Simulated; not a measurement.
CH₁₀BNSi: several calculations on one system

### Relaxation

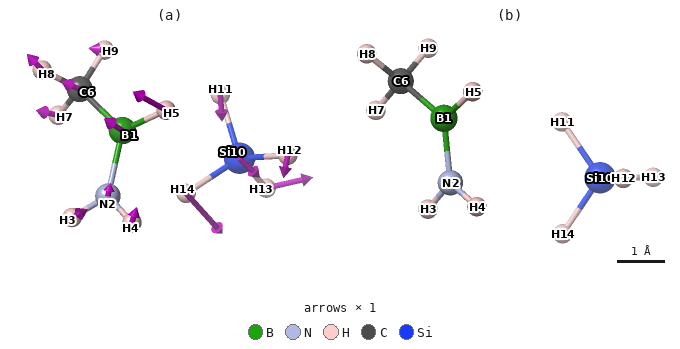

The structure of CH₁₀BNSi before (left) and after (right) a relaxation, at one scale. The purple arrows give the displacements, at their true length.

Style: ball-and-stick. Shown at a tilt.

The run was meant to prepare an end point of a later path (reaction) calculation, from a guessed geometry; whether the relaxed structure still is that end point isn't judged here.

All numbers below come from RHF/6-31G*. (no spin polarisation; force threshold 0.03 eV/Å; at most 50 steps)

Describe what moved and what it gained.

Answer. H14 moves most after the best rigid fit: 1.60 Å. Largest moves by element: H 1.60 Å, Si 0.70 Å, B 0.58 Å, C 0.51 Å, N 0.30 Å. Near-neighbour distances that change, for instance: B1–N2 1.465 → 1.397 Å, Si10–H14 1.465 → 1.476 Å, Si10–H12 1.479 → 1.475 Å. Bond angles that change, for instance: B1–C6–H9 112.9° → 110.2°, B1–C6–H8 108.4° → 110.7°, H5–B1–C6 122.6° → 120.6°. Among other motions, groups turn about B1–C6 by about 35°. The energy falls by 0.564 eV in 23 accepted moves (30 points after the start). Largest force component: 2.4 eV/Å at the start, 0.011 eV/Å at the end. The line search rejected the trial steps at points 5, 7, 11, 21, 25, 28, 29 of the run, counted from 0. The forces were under the threshold at step 14 (counted from 0), but the run went on from there.

Limits of the set-up: the start holds two separate molecules, 2.3 Å apart at their closest, whose relative position is a soft coordinate and is computed without a dispersion correction; Hartree-Fock leaves out electron correlation.

### Relaxation

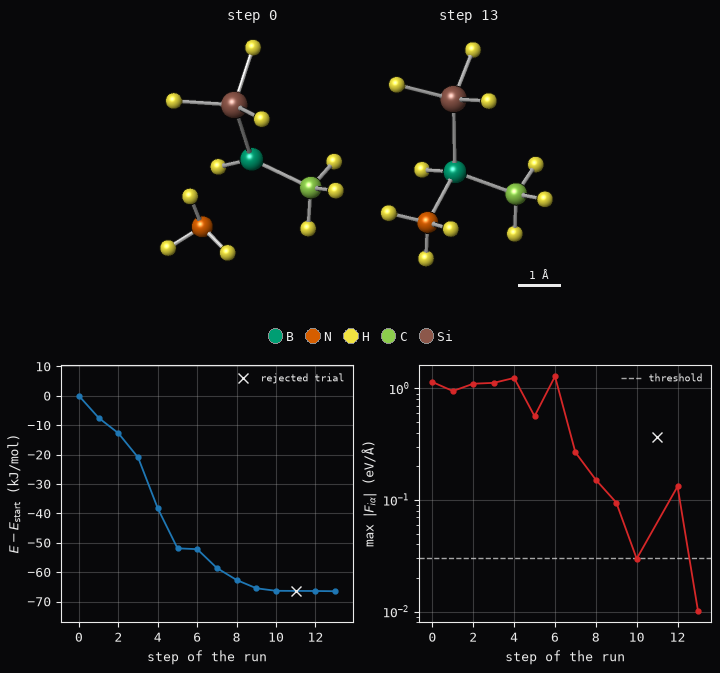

First and last geometry of a relaxation of CH10BNSi, with the history of the run. A ball-and-stick model, seen from a free direction.

The run was meant to prepare an end point of a later path (reaction) calculation, from a guessed geometry; whether the relaxed structure still is that end point isn't judged here.

Method: RHF/6-31G*.

The input:
```yaml
crystal:
  periodic: [false, false, false]
  atoms:
    - { symbol: B, position_ang: [-0.083712, -0.573849, -0.407057] }
    - { symbol: "N", position_ang: [0.082884, -0.000835, 2.26816] }
    - { symbol: H, position_ang: [-0.770266, 0.282583, 2.71239] }
    - { symbol: H, position_ang: [0.812841, 0.61475, 2.574461] }
    - { symbol: H, position_ang: [0.88459, 0.04212, -0.741391] }
    - { symbol: C, position_ang: [-1.489279, 0.04425, -0.799056] }
    - { symbol: H, position_ang: [-2.339459, -0.354689, -0.253002] }
    - { symbol: H, position_ang: [-1.505122, 1.127632, -0.722963] }
    - { symbol: H, position_ang: [-1.65444, -0.188595, -1.854294] }
    - { symbol: Si, position_ang: [0.145371, -2.383354, 0.361384] }
    - { symbol: H, position_ang: [0.136055, -3.445881, -0.679937] }
    - { symbol: H, position_ang: [1.421499, -2.54216, 1.104447] }
    - { symbol: H, position_ang: [-0.936139, -2.738233, 1.317775] }
    - { symbol: H, position_ang: [0.308178, -0.942539, 2.605183] }
basis:
  gaussian: { orbitals: "6-31G*" }
hamiltonian:
  xc: hf
relax:
  f_tol: 0.03
  max_steps: 50
```

Launched with:
```bash
dft run input.yaml --threads 1 --pin off --max-ram 2048MiB --backend cpu --events-out ev --progress --plain --runs-dir out
```

Question: Did the run converge, and what did it change?

Answer: It converged. Over 12 accepted moves (13 points after the start) the energy falls by 66.5 kJ/mol. Largest force component: 1.1 eV/Å at the start, 0.01 eV/Å at the end. The line search rejected the trial step at point 11 of the run, counted from 0. The forces were under the threshold at step 10 (counted from 0), but the run went on from there. The atom that moves furthest after the best rigid fit is H4 (1.22 Å). Largest moves by element: H 1.22 Å, B 0.64 Å, N 0.48 Å, C 0.37 Å, Si 0.21 Å. Some distances before and after: B1–N2 2.741 → 1.695 Å, B1–Si10 1.979 → 2.060 Å, B1–C6 1.585 → 1.623 Å, N2–H14 1.025 → 1.005 Å. New bonds form, among them: B1–N2 (2.74 → 1.69 Å). Among the angles between lasting bonds that change: H5–B1–Si10 119.1° → 110.7°, C6–B1–Si10 123.7° → 115.7°, B1–C6–H9 106.8° → 110.3°. The run took 31 s on 1 thread of Arm Neoverse V2, with other jobs on the host, peak memory 0.15 GiB.

Limits of the set-up: the start holds two separate molecules, 2.5 Å apart at their closest, whose relative position is a soft coordinate and is computed without a dispersion correction; Hartree-Fock leaves out electron correlation.

### Path

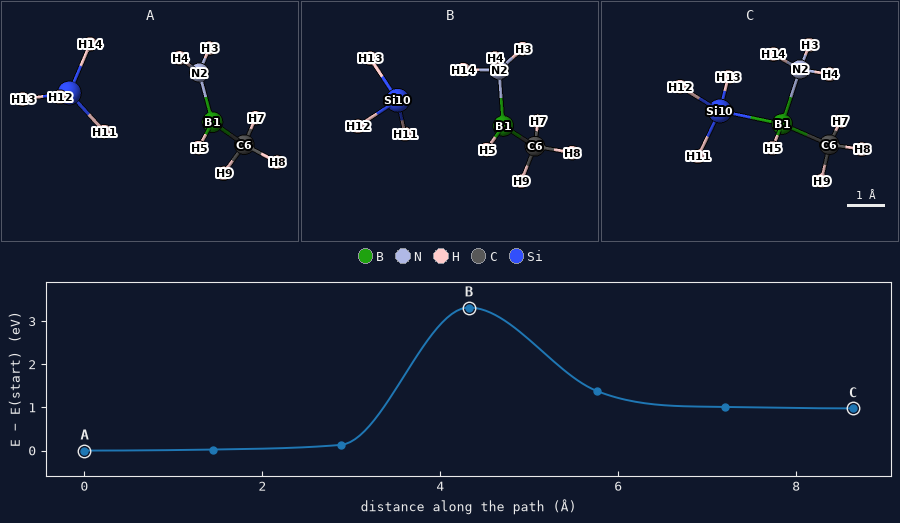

NEB run on CH$_{10}$BNSi, made up at the start of CH$_{6}$BN and SiH$_{4}$. Images are numbered from 0 (start) to 6 (end). Frames A to C are images 0, 3, 6. A ball-and-stick model, seen from a free direction.

Method: RHF/6-31G* in the program. Run with 5 movable images; climbing image; force threshold 0.05 eV/Å; iteration limit 60; starting path through a guess of the saddle point.

### Read off the barrier and say what moves.

The highest point, image 3, lies 3.32 eV above the start and 2.34 eV above the end; the end is at +0.98 eV relative to the start. Breaking: Si10–H14 (1.48 → 2.28 at the top → 3.16 Å). Forming: B1–Si10 (4.38 → 3.29 at the top → 2.06 Å), N2–H14 (3.77 → 1.10 at the top → 1.00 Å). The band converged in 41 iterations. The largest component of the band force went from 16 to 0.046 eV/Å. The climbing image converged on the top of the path. Its vibrational analysis gives 2 imaginary modes over 30i cm⁻¹, so it isn't confirmed as a transition state.

Limits of the set-up: the start holds two separate molecules, 3.5 Å apart at their closest, whose relative position is a soft coordinate and is computed without a dispersion correction; Hartree-Fock leaves out electron correlation.

Cost: 5.4 min on 1 thread of Arm Neoverse V2 (shared host), peak memory 0.15 GiB.
